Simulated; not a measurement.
# One crystal, many levels of theory: SnSe2/SnSe2 (1T bilayer), part 2 of 2

Aim: the gap of SnSe2/SnSe2 (1T bilayer) at several levels of theory on one structure, with the time that each takes.

Density functionals, hybrids and G0W0, plane waves, PAW. Known limits of the many-body steps: finite bands, screening cutoff and k mesh; no spin-orbit coupling in G0W0.

So far. Step 3 (PBE+SOC on the 6×6×1 mesh): Over mesh and listed points the gap is 0.659 eV, from k = Γ to k = (0.500, 0.000, 0.000). The least direct gap found is 1.047 eV, at k = (0.500, 0.000, 0.000). PBE+SOC against PBE: 0.659 − 0.704 = −0.045 eV. Mesh, set of files and cutoff are the same, but the valence top lies at another k point, so this need not be the shift of one pair of states.

**5. G0W0@PBE, 6×6×1 mesh, 808 empty bands, screening to 75 eV, PAW set soft_1 files**

G0W0 replaces the xc potential by a self-energy built once from the orbitals of the start. Levels are corrected in the window of bands that the input names, at points of the mesh.

This step: G0W0 on PBE, plane waves, PAW; PAW set soft_1.

Input file input.yaml:

```yaml
crystal:
  lattice:
    - [3.8231287535, 0.0, 0.0]
    - [-1.9115643767, 3.3109266225, 0.0]
    - [0.0, 0.0, 43.3]
  atoms:
    - { symbol: Sn, position: [0.0, 0.0, 0.4207572842] }
    - { symbol: Se, position: [0.3333333333, 0.6666666667, 0.4577396926] }
    - { symbol: Se, position: [0.6666666667, 0.3333333333, 0.383790764] }
    - { symbol: Sn, position: [0.6666666667, 0.3333333333, 0.5792427158] }
    - { symbol: Se, position: [0.0, 0.0, 0.616209236] }
    - { symbol: Se, position: [0.3333333333, 0.6666666667, 0.5422603074] }
  periodic: [true, true, false]
kpoints:
  mp_grid: { grid: [6, 6, 1] }
hamiltonian:
  xc: pbe
  pseudopotentials: { kind: paw, paw: { folder: soft_1 } }
scf:
  occupations: { method: fixed }
  convergence: { dr2_threshold: 1.0e-10 }
gw:
  n_empty_bands: 808
  ecut_chi: 75.0
  qp_bands: [v2, c2]
  qp_kpoints: band_edges
  screening: { model: contour_deformation }
```

The run is started by

```bash
$ dft run input.yaml --threads 4 --pin off --max-ram 17510MiB --backend cpu --events-out ev --progress --plain --runs-dir out
```

Numbers of over 12 decimals in the logs are rounded to 6 here.

What it wrote:

```text
[...]
Crystal: 6 atoms, lattice volume = 548.096 Å³
Basis set: ecut = 420 eV, 10681 PW (Γ)
Bands: 56, of which v1, the nominal top of the filled ones, is band 46 counted from 1 (45 counted from 0)
Symmetry: 12 space group operations
[...]
k-points: 7 of 36
[...]
2    48     -4.6189   -10.7905    -2.9878   -14.1878  0.7421    -4.2045    -4.2093  root
[...]
5    45     -6.6830   -16.9469     2.0062   -14.4628  0.6984    -7.1725    -7.1609  root
     5    46     -6.3307   -17.1235     1.8194   -14.8507  0.7116    -6.7930    -6.7841  root
     5    47     -4.3703   -11.3892    -2.8958   -14.7037  0.7345    -3.9467    -3.9516  root
     5    48     -4.2780   -11.4335    -3.0156   -14.8989  0.7318    -3.8216    -3.8282  root
[key lines of the parts left out:]
SCF converged after 13 iterations
Free energy (F): -33926.896973 eV
Fermi energy:    -5.946477 eV
```

Elapsed: 8.8 min, on 4 threads of AMD EPYC 9R14 (Zen 4), shared host; peak memory 8 GiB; 34 min of CPU time.

This step gave:

```
bands summed                                    : 854
plane waves in the screening matrix             : 823
G0W0 gap over the corrected points              : 1.449 eV
k of the valence top                            : 0, 0.1667, 0
k of the conduction bottom                      : 0, -0.5, 0
starting gap on the mesh                        : 0.7147 eV
Z at the valence top                            : 0.7179
Z at the conduction bottom                      : 0.7459
least direct G0W0 gap over the corrected points : 1.807 eV
```

Over 6 of 7 irreducible mesh points the G0W0 gap is 1.449 eV, from k = (0.000, 0.167, 0.000) to k = (0.000, -0.500, 0.000). The PBE gap of this run on the mesh is 0.715 eV. The two states that bound the G0W0 gap lie that far apart at the start, so the correction of the gap is 1.449 − 0.715 = +0.734 eV. The program's warnings for this run: eigensolver not converged.

**6. The ladder**

Each gap is the least one over the points named; times are wall times on shared hosts, not benchmarks. A G0W0 time includes the run's own self-consistent start. Runs with listed points see these and the mesh alone, so an edge that moves elsewhere is missed. Rows marked * are further runs, not shown as steps, whose inputs differ from the G0W0 step on the same start in the columns given; solver thresholds can differ too. Symmetry makes (0.500, 0.000, 0.000) and (0.000, -0.500, 0.000) one point.

```
    level   mesh       files, cutoff  bands summed, screening                          points  gap (eV)            valence top       conduction bottom  least direct gap (eV)     time
      PBE  6×6×1  soft_1 PAW, 420 eV                        -                   mesh and path     0.704  (0.100, 0.000, 0.000)   (0.500, 0.000, 0.000)                  1.046    6.4 s
  PBE+SOC  6×6×1  soft_1 PAW, 420 eV                        -          mesh and listed points     0.659                      Γ   (0.500, 0.000, 0.000)                  1.047     31 s
    HSE06  6×6×1  soft_1 PAW, 420 eV                        -          mesh and listed points     1.309  (0.100, 0.000, 0.000)   (0.500, 0.000, 0.000)                  1.688  2.7 min
G0W0@PBE*  6×6×1  soft_1 PAW, 420 eV               372, 41 eV  6 of 7 irreducible mesh points     1.421  (0.000, 0.167, 0.000)  (0.000, -0.500, 0.000)                  1.801  1.8 min
 G0W0@PBE  6×6×1  soft_1 PAW, 420 eV               854, 75 eV  6 of 7 irreducible mesh points     1.449  (0.000, 0.167, 0.000)  (0.000, -0.500, 0.000)                  1.807  8.8 min
```

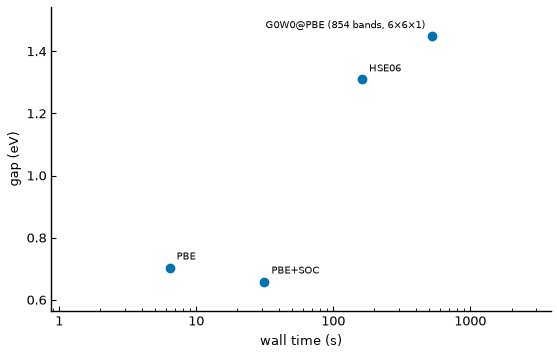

Gap against wall time for the runs shown as steps.

**7. Results**

| Quantity | Value |
| --- | --- |
| PBE, over mesh and path | 0.704 eV |
| PBE+SOC, over mesh and listed points | 0.659 eV |
| HSE06, over mesh and listed points | 1.309 eV |
| G0W0@PBE (854 bands, 6×6×1), over 6 of 7 irreducible mesh points | 1.449 eV |
| known limits | finite bands, screening cutoff and k mesh; no spin-orbit coupling in G0W0 |

**Reading.** The rows run from 0.659 eV (PBE+SOC) to 1.449 eV (G0W0@PBE (854 bands, 6×6×1)). They differ in bands and screening cutoff of G0W0 and the points over which the gap was sought as well as in level, so only pairs that share these are like for like. HSE06 against PBE: 1.309 − 0.704 = +0.605 eV, with the same mesh, files and cutoff, and both edges at the same k points. G0W0@PBE (854 bands, 6×6×1) moves the gap of its own start on the mesh by 1.449 − 0.715 = +0.734 eV, between the same two levels. Over mesh and path, PBE puts the valence top at k = (0.100, 0.000, 0.000), where no G0W0 correction was computed. The G0W0 gap over the whole zone is therefore not known from this run; at its settings it can only be equal to or under the 1.449 eV found, and no correction is carried over from another point. For the start itself the gap is 0.704 eV over mesh and path and 0.715 eV on the mesh of the G0W0 run. What spin-orbit coupling does to the G0W0 levels was not computed, so no sum with the G0W0 gap is formed. For G0W0@PBE: from 372 bands and 41 eV to 854 bands and 75 eV the gap moves by 1.449 − 1.421 = +0.028 eV; bands and screening cutoff rise together, so their parts are not told apart. Two runs can't test a law of convergence, so the limit is not known. For G0W0@PBE (854 bands, 6×6×1): the program's warnings for this run: eigensolver not converged. The G0W0 runs are scalar-relativistic. No pair of G0W0 runs that differ in the mesh alone is shown (6×6×1 is a supercell whose nearest images lie 23 Å apart), so the error from the mesh is not known here. G0W0 is shown with one set of atomic data (soft_1 PAW), so the error from the files is not known here.

[Paths, hosts, dates, memory and timing lines, banners, echoed tables and standing remarks are left out of the program output.]

[Logs are printed without paths, hosts, clocks, repeated set-up lines and the standing remarks that a program may print on its own settings, such as how far it seeks lower states.]

[Runs of the session that timed out or met a known fault of the program may be left out.]

[Cells called generated may have been cut or substituted from an entry of the Crystallography Open Database or the Materials Project.]

[Hosts, paths, dates, database ids (printed as entryN), source tags and the programs' standing remarks are cut or masked in the printed files.]
